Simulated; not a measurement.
# GdSi2Ge: what a guessed cell relaxes into, part 3 of 3

Where does this trial cell of GdSi2Ge go when cell and atoms are let free?

DFT PBE, scalar-relativistic, plane waves, PAW. The steps go on from the part before.

### Step 5. Full relaxation

The end of the coarse run is made exact in the group found at a tolerance of 0.06 Å and reduced to its primitive cell.

Input file input.yaml:

```yaml
crystal:
  lattice:
    - [5.3332462864, 0.0, 0.0]
    - [0.0, 5.3332462864, 0.0]
    - [0.0, 0.0, 2.9045419897]
  atoms:
    - { symbol: Gd, position: [0.5, 0.5, 0.5], spin: 7.65 }
    - { symbol: Si, position: [0.5, 0.0, 0.0] }
    - { symbol: Si, position: [0.0, 0.5, 0.0] }
    - { symbol: Ge, position: [0.0, 0.0, 0.0] }
basis:
  ecutwfc: 420
kpoints:
  mp_grid: { grid: [10, 10, 16] }
hamiltonian:
  xc: pbe
scf:
  occupations: { method: gaussian, width: 0.1 }
output:
  forces: true
  stress: true
  eigenvalues: true
  populations: true
  write_density: true
  write_potential: true
  elf: true
  volumetric_format: npy
magnetization:
  spin_polarized: true
relax:
  adjacent_minimum: "off"
  f_tol: 0.01
  max_steps: 80
  cell: { stress_tol: 0.05 }
```

Started as:

```
> dft run input.yaml --threads 1 --pin off --max-ram 2048MiB --backend cpu --events-out ev --progress --plain --runs-dir out
```

The program printed:

```text
Warning: RAYON_NUM_THREADS=1 ignored (pool sized by the plan → 1); use --threads N
Gd: projections on atomic orbitals take those of the free atom [Kr 4d10] 4f7 5s2 5p6 5d1 6s2, of charge +0.00 (hamiltonian.pseudopotentials.projection_atoms); the dataset's partial waves leave at most 2.5e-4 of an orbital's norm unspanned inside its sphere
Engine: dft, aarch64-unknown-linux-gnu
Pseudopotentials: kind: paw
Pseudopotential: Gd, paw, valence charge 18, recommended cutoff 420 eV (normal), Gd.paw
Pseudopotential: Si, paw, valence charge 4, recommended cutoff 420 eV (normal), Si.paw
Pseudopotential: Ge, paw, valence charge 14, recommended cutoff 420 eV (normal), Ge.paw
Functional definition: PBE
  parameter kappa = 0.804
  parameter beta = 0.06672455060314922
  exchange = pbe_x(kappa = kappa, mu = beta*pi^2/3)
  correlation = pbe_c(beta = beta)
Crystal: 4 atoms, lattice volume = 82.615 Å³
Basis set: ecut = 420 eV, 1609 PW (Γ), exchange–correlation on 72×72×40 points (8 copies of the dense FFT grid, shifted against one another)
Bands: 29, of which v1, the nominal top of the filled ones, is band 20 counted from 1 (19 counted from 0)
Symmetry: 16 space group operations
Space group: P4/mmm (ITA 123), of the structure as read, at distance tolerance 4.4e-5 Å
Magnetic group: BNS 123.339 (UNI 999), of the structure as read, at distance tolerance 4.4e-5 Å
k-points: 189 of 1600
Non-local potential: Gd, projectors of the file, l = 0: 3, l = 1: 2, l = 2: 2, l = 3: 3
Non-local potential: Si, projectors of the file, l = 0: 2, l = 1: 2, l = 2: 2
Non-local potential: Ge, projectors of the file, l = 0: 2, l = 1: 2, l = 2: 3, l = 3: 1
PAW form: soft (Blöchl's): semilocal exchange-correlation on the pseudo side does not see the compensation charge
PAW one-centre angular grid: Gd, 590 points (default); XC on 64 Gauss nodes
PAW one-centre angular grid: Si, 110 points (default); XC on 64 Gauss nodes
PAW one-centre angular grid: Ge, 590 points (default); XC on 64 Gauss nodes
Initial density: superposition of atomic densities (chi_scale 0.1, normalization cell, long waves kept (reshape's long-wave potential 0.01 eV rms))
Starting moments: Σ|m| = 7.65 μB on 1 of 4 sites
Initial wavefunctions: pseudopotential atomic-orbital guess
Functional: x = pbe(κ = 0.804, μ = 0.2195149727645171), c = pbe(β = 0.06672455060314922)
SCF iter   1: F=—  HF=-14900.984826 eV  |F-HF|=—  |Δ(HF+E_count)|=         —  Δρ=3.16e-2 (↑2.92e-2 ↓3.16e-2)  dr2=1.34e1  dr2_m=4.52e-2  M=6.952 μB ∫|m|=7.069 μB  β_m=0.30  ethr=3.10e-3  ⟨swp⟩=6.4  Hψ=48944  notcnv=0
Mixer restart at iter 1: flushing history
preconditioner: auto → Kerker (q_TF=auto, 2.418 Å⁻¹)  [metal: Δε(μ)=0.001 eV  Ē_g=12.921 eV  σ=0.100 eV  W_gap=0.00  n_scr=14 (ndim 8)  ℏωp=25.2 eV  f_vac=0.000  D(μ)=2.72/eV (n_scr^D=14)]
spin=Collinear: Kerker preconditioning applied to the charge; magnetization (m = ρ↑ − ρ↓) channel mixes plain (no charge-response kernel on spin).
SCF iter   2: F=—  HF=-14899.657438 eV  |F-HF|=—  |Δ(HF+E_count)|=    1.33e0  Δρ=2.25e-2 (↑1.98e-2 ↓2.25e-2)  dr2=6.02e0  dr2_m=3.11e-2  M=6.988 μB ∫|m|=7.115 μB  β_m=0.55  ethr=3.10e-3  ⟨swp⟩=3.7  Hψ=23746  notcnv=0  defer=712
SCF iter   3: F=—  HF=-14898.684604 eV  |F-HF|=—  |Δ(HF+E_count)|=   9.73e-1  Δρ=8.11e-3 (↑8.11e-3 ↓6.89e-3)  dr2=2.77e-1  dr2_m=2.11e-2  M=6.961 μB ∫|m|=7.152 μB  β_m=0.53  ethr=3.10e-3  ⟨swp⟩=3.1  Hψ=21081  notcnv=0  defer=708
SCF iter   4: F=—  HF=-14898.615628 eV  |F-HF|=—  |Δ(HF+E_count)|=   6.90e-2  Δρ=5.80e-3 (↑2.74e-3 ↓5.80e-3)  dr2=4.32e-2  dr2_m=7.11e-3  M=6.947 μB ∫|m|=7.166 μB  β_m=0.69  ethr=6.94e-4  ⟨swp⟩=3.3  Hψ=21540  notcnv=0  defer=642
SCF iter   5: F=—  HF=-14898.669602 eV  |F-HF|=—  |Δ(HF+E_count)|=   5.40e-2  Δρ=3.17e-3 (↑1.76e-3 ↓3.17e-3)  dr2=1.50e-2  dr2_m=3.17e-3  M=6.976 μB ∫|m|=7.204 μB  β_m=0.72  ethr=1.08e-4  ⟨swp⟩=2.3  Hψ=22380  notcnv=0  defer=635
SCF iter   6: F=—  HF=-14898.674735 eV  |F-HF|=—  |Δ(HF+E_count)|=   5.13e-3  Δρ=1.31e-3 (↑8.25e-4 ↓1.31e-3)  dr2=3.03e-3  dr2_m=5.75e-4  M=7.017 μB ∫|m|=7.240 μB  β_m=0.77  ethr=3.75e-5  ⟨swp⟩=2.0  Hψ=20740  notcnv=0  defer=630
SCF iter   7: F=—  HF=-14898.675227 eV  |F-HF|=—  |Δ(HF+E_count)|=   4.92e-4  Δρ=6.04e-4 (↑6.04e-4 ↓3.89e-4)  dr2=3.08e-4  dr2_m=1.14e-4  M=7.039 μB ∫|m|=7.254 μB  β_m=0.87  ethr=7.58e-6  ⟨swp⟩=2.0  Hψ=19671  notcnv=0  defer=629
SCF iter   8: F=—  HF=-14898.675615 eV  |F-HF|=—  |Δ(HF+E_count)|=   3.88e-4  Δρ=1.67e-4 (↑1.67e-4 ↓1.11e-4)  dr2=1.65e-5  dr2_m=1.10e-5  M=7.040 μB ∫|m|=7.254 μB  β_m=0.93  ethr=7.69e-7  ⟨swp⟩=2.0  Hψ=18953  notcnv=0  defer=629
SCF iter   9: F=—  HF=-14898.675639 eV  |F-HF|=—  |Δ(HF+E_count)|=   2.34e-5  Δρ=2.30e-5 (↑2.30e-5 ↓2.23e-5)  dr2=9.82e-7  dr2_m=1.61e-7  M=7.043 μB ∫|m|=7.255 μB  β_m=0.97  ethr=4.12e-8  ⟨swp⟩=2.0  Hψ=18572  notcnv=0  defer=629
SCF iter  10: F=—  HF=-14898.675640 eV  |F-HF|=—  |Δ(HF+E_count)|=   1.43e-6  Δρ=1.57e-5 (↑4.61e-6 ↓1.57e-5)  dr2=2.52e-7  dr2_m=3.65e-8  M=7.044 μB ∫|m|=7.256 μB  β_m=0.98  ethr=2.45e-9  ⟨swp⟩=2.2  Hψ=18287  notcnv=0  defer=629
SCF iter  11: F=—  HF=-14898.675640 eV  |F-HF|=—  |Δ(HF+E_count)|=   3.41e-7  Δρ=2.32e-6 (↑2.27e-6 ↓2.32e-6)  dr2=1.09e-8  dr2_m=1.66e-9  M=7.044 μB ∫|m|=7.256 μB  β_m=0.99  ethr=6.30e-10  ⟨swp⟩=2.0  Hψ=18587  notcnv=0  defer=629
SCF iter  12: F=-14898.675640 eV  HF=-14898.675640 eV  |F-HF|=3.75e-10  |Δ(HF+E_count)|=   1.17e-8  Δρ=9.86e-7 (↑7.86e-7 ↓9.86e-7)  dr2=1.33e-9  dr2_m=3.15e-10  M=7.044 μB ∫|m|=7.256 μB  ethr=2.73e-11  ⟨swp⟩=11.4  Hψ=74708  notcnv=0
SCF 1 converged in 12 iterations: F = -14898.675640 eV  dr2 = 1.33e-9
relax step   1: F+E_penalty+E_count = -14898.67564035 eV  Δ(F+E_penalty+E_count) = +0.000e0 eV  max|allowed force component| = 3.140e-28 eV/Å  Δτ_max = 0.0000 Å  P = -0.220 GPa  Ω = 82.615 Å³  (12 SCF iters, dr2 threshold 1.00e-7 eV, accepted)
[... 16 lines left out ...]
relax step   2: F+E_penalty+E_count = -14898.67585012 eV  Δ(F+E_penalty+E_count) = -2.098e-4 eV  max|allowed force component| = 1.814e-29 eV/Å  Δτ_max = 0.0000 Å  P = +0.123 GPa  Ω = 82.200 Å³  energy of the carried Pulay correction = +7.805e-5 eV  (6 SCF iters, dr2 threshold 1.27e-7 eV, accepted)
[... 10 lines left out ...]
relax step   3: F+E_penalty+E_count = -14898.67587904 eV  Δ(F+E_penalty+E_count) = -2.892e-5 eV  max|allowed force component| = 4.881e-30 eV/Å  Δτ_max = 0.0000 Å  P = +0.000 GPa  Ω = 82.343 Å³  energy of the carried Pulay correction = +5.121e-5 eV  (5 SCF iters, dr2 threshold 5.05e-8 eV, accepted)
[... 11 lines left out ...]
relax step   4: F+E_penalty+E_count = -14898.67582873 eV  Δ(F+E_penalty+E_count) = +5.031e-5 eV  max|allowed force component| = 1.972e-31 eV/Å  Δτ_max = 0.0000 Å  P = -0.000 GPa  Ω = 82.343 Å³  stress off target by 1.00e-2 GPa  SCF on the basis re-selected at this cell (its energy is not comparable with the rows above)  (6 SCF iters)
basis re-selected at this cell: Δ(F+E_penalty+E_count) = +5.031e-5 eV, ΔP = -0.001 GPa vs the last step (what re-selecting the basis moved, of the pressure what is left beyond the Pulay correction that the steps carried, after the strain that the cell walked since its last selection, with what the two solves' SCF thresholds leave and, on support functions, any second-order correction that the steps lacked; it is no measure of the basis error at this ecutwfc). This SCF's stress stands 1.00e-2 GPa from its target on what of the cell is left free (relax.cell.stress_tol is 5.00e-2 GPa) and its largest allowed force component is 1.97e-31 eV/Å (relax.f_tol is 1.00e-2 eV/Å): within both
SCF converged after 6 iterations
Magnetization: 7.0422 μB (23.5211 up, 16.4789 down)
Absolute magnetization: 7.2555 μB (∫|ρ↑−ρ↓|, with the PAW one-centre terms)
Spin contamination: 0.1546 ħ² per cell (⟨S²⟩ above its minimum at these occupations)
Per-site moments (μB) at R_I (Å): [(6.9841425231171534, 1.1963896099965674), (-0.040141010344144606, 1.098962163725845), (-0.04014101034414378, 1.098962163725845), (0.0011170650426657125, 1.098962163725845)]
Free energy (F): -14898.675829 eV
Harris-Foulkes:  -14898.675829 eV  (|F-HF|=1.82e-12)
Internal energy: -14898.663573 eV  (E = F + TS)
E sigma→0 (E₀):  -14898.669701 eV
Entropy (-TS):   -0.012256 eV (-3.064 meV/atom)
Fermi energy:    10.607058 eV
--- Per-component energies (eV) ---
  E_band       = -123.245388
  E_kinetic    = 593.962297
  E_local      = -4812.031438  (includes V_loc(G=0)·N_el)
  E_nonlocal   = 757.671366
  E_hartree    = 2083.040345
  E_xc         = -419.743574
  E_vxc        = -411.709130  (∫ρ·V_xc dr)
  E_paw        = -9492.061096  (= ΣΔE_a)
  E_vpaw       = -417.219496  (= ΣTr[D̂ρ^β])
  E_aug_tail   = 0.000340  (compensation charges beyond the density's cutoff)
  E_ewald      = -3609.501813
  E_smearing   = -0.012256  (= −TS)
  E_closure    = 0.000000  (closes the sum)
  Σ components = -14898.675829   (vs F -14898.675829, Δ=0.00e0)
--- Forces (eV/Å), atoms counted from 1 ---
  atom   1  Gd     0.00000000     0.00000000     0.00000000
  atom   2  Si     0.00000000    -0.00000000     0.00000000
  atom   3  Si    -0.00000000    -0.00000000     0.00000000
  atom   4  Ge     0.00000000     0.00000000     0.00000000
  max |Σ_I F_I| component: 2.96e-31 eV/Å
--- Stress (GPa, compression-positive) ---
        0.004455       0.000000       0.000000
        0.000000       0.004455       0.000000
        0.000000       0.000000      -0.010011
  P = ⅓ Tr σ = -0.0004 GPa (-0.004 kbar)
--- Band table (eV; the first three rows and the last of 378) ---
  k-point 0 ↑: bands = ["-34.0886", "-13.9439", "-13.8897", "-13.8634", "-13.8514", "-13.8514", "-11.5739", "-11.5739", "-10.5305", "-0.7136", "2.7552", "4.7638", "6.1232", "6.1232", "6.4372", "6.4372", "6.6725", "6.6960", "6.6960", "6.7041", "6.7106", "9.3174", "10.7696", "10.7696", "10.7821", "14.6361", "15.5472", "15.9599", "16.1427"]
[... 3 lines left out ...]
--- Relaxed structure (3 steps of the walk, 3 accepted, 1 SCFs on fresh bases) ---
  F+E_penalty+E_count = -14898.67582873 eV   max|allowed force component| = 1.972e-31 eV/Å   (the final SCF, on the basis selected at the relaxed cell)
  cell:  # Å, volume = 82.3429 Å³
    - [5.328301399882886, 2.9479616224300846e-35, 0.0]
    - [2.9479616224300846e-35, 5.328301399882886, 0.0]
    - [0.0, 0.0, 2.9003384484765267]
  atoms:
    - { symbol: Gd, position: [0.5, 0.5, 0.4999999999999999] }
    - { symbol: Si, position: [0.5, 2.2569825466369244e-35, 0.0] }
    - { symbol: Si, position: [-1.1287089269967478e-34, 0.5, 0.0] }
    - { symbol: Ge, position: [1.0383544106323189e-34, -1.3541812626525994e-35, 0.0] }
--- Löwdin populations: 4 sites ---
  site symbol       q [e]    m [muB]
     0     Gd     17.7846     7.1808
     1     Si      4.0604    -0.0690
     2     Si      4.0604    -0.0690
     3     Ge     13.9780     0.0010
  spilling = 0.002914 (of n_electrons = 40.000000)
```

It took 8 min on 1 thread of Arm Neoverse N1, shared host; peak memory 0.86 GiB.

Relaxation path:

| step | E - E(step 1) (eV/cell) | largest force component (eV/Å) | pressure (GPa) | volume (Å³) |
| --- | --- | --- | --- | --- |
| 1 | 0.0000 | 0.0000 | -0.22 | 82.62 |
| 2 | -0.0002 | 0.0000 | 0.12 | 82.20 |
| 3 | -0.0002 | 0.0000 | 0.00 | 82.34 |
| 4 | -0.0002 | 0.0000 | 0.00 | 82.34 |

Step 1 is the start. Step 4 repeats the geometry before it on a plane-wave basis chosen anew for that cell, so its energy need not be comparable with the rows above.

|  | before | after | change |
| --- | --- | --- | --- |
| a (Å) | 5.333 | 5.328 | -0.1 % |
| b (Å) | 5.333 | 5.328 | -0.1 % |
| c (Å) | 2.905 | 2.900 | -0.1 % |
| volume (Å³/atom) | 20.65 | 20.59 | -0.3 % |
| shortest distance (Å) | 2.667 | 2.664 | -0.1 % |
| space group (0.01 Å) | P4/mmm | P4/mmm | same |

Forces and stress were held to the start's 16 operations: a distortion of lower symmetry was not tested.

Site by site:

```tsv
atom	moment in the atom's sphere (μB)	Löwdin electrons
Gd1	6.98	17.78
Si2	-0.04	4.06
Si3	-0.04	4.06
Ge4	0.00	13.98
```

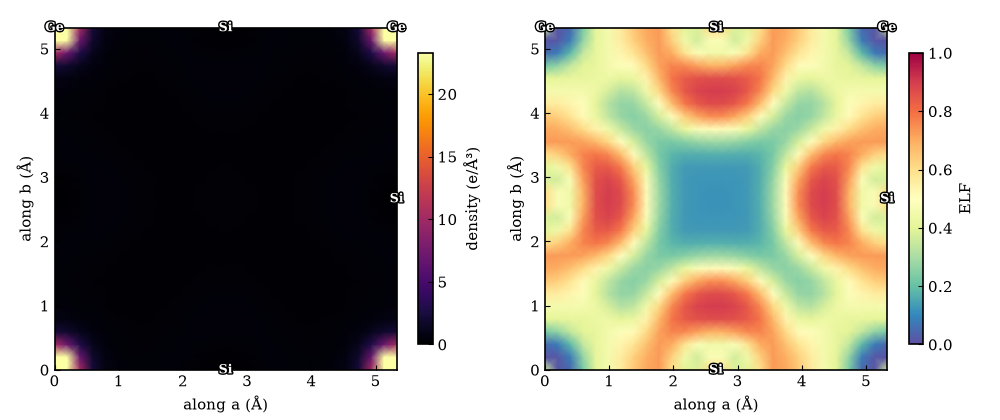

Density (left) and ELF (right) in a lattice plane of the grid's cell (edges 5.33 and 5.33 Å, at 0.000 of the third edge), which holds Si and Ge. Only atoms in the plane are labelled; the density scale stops at 23.28 e/Å³. Both are smooth fields of the valence electrons: close to the nuclei they are not physical.

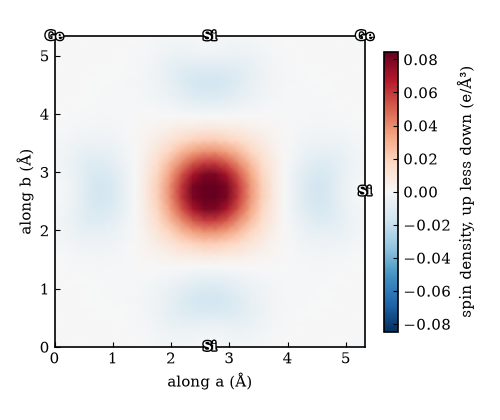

Spin density in a lattice plane of the grid's cell (edges 5.33 and 5.33 Å, at 0.000 of the third edge), which holds Si and Ge.

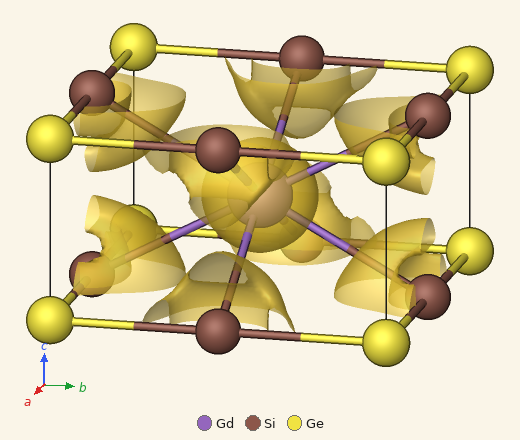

Surface of ELF = 0.67, drawn in one cell.

Outside the cores ELF peaks at 0.90 on the Si–Gd line, 1.0 Å from Si; 0.73 on the Si–Ge line, 0.9 Å from Si; 0.54 on the Ge–Ge line, 1.4 Å from Ge.

### Step 6. Summary of results

This closing draws on all 3 parts. Changes of volume or cell count from the first structure of part 1.

| quantity | value |
| --- | --- |
| symmetry at the end (tolerance 0.05 Å) | space group P4/mmm (No. 123) |
| conventional cell | a = 5.328 Å, b = 5.328 Å, c = 2.900 Å, α = 90.00°, β = 90.00°, γ = 90.00° |
| volume | 20.59 Å³/atom |
| energy over the elements | +0.04 eV/atom |
| gap on the mesh | none (metal) |
| total moment | 7.04 μB/cell |

In words: The space group P4/mmm (No. 123) is kept, and the volume per atom grows by 12.5 % from the first guess. The formation energy of this structure is too near zero to say whether it is bound against the elements. No finished test with a distortion of lower symmetry is shown, so the end may be a saddle point. Spin-orbit coupling is left out for Gd. The open f shell has no Hubbard U here, which places its levels poorly. Other magnetic orders were not searched.
